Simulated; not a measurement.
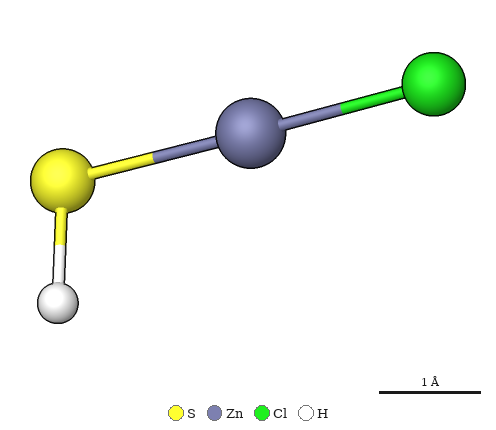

A ball-and-stick model of a molecule.

The geometry was computed by an optimisation with PBE0-D4/def2-TZVP.

Description:

It has 4 atoms: 1 chlorine, 1 hydrogen, 1 sulfur and 1 zinc (ClHSZn). As SMILES it reads `[SH][Zn][Cl]`. All atoms lie on one plane. Coordination: 1 S bent; 1 Zn linear.

Run time: a run of the PBE0-D4/def2-TZVP relaxation behind this (4 atoms in its input) needed 7 s on 4 threads of Arm Neoverse V2. The host was shared, so the time is rough. The program was a development build.
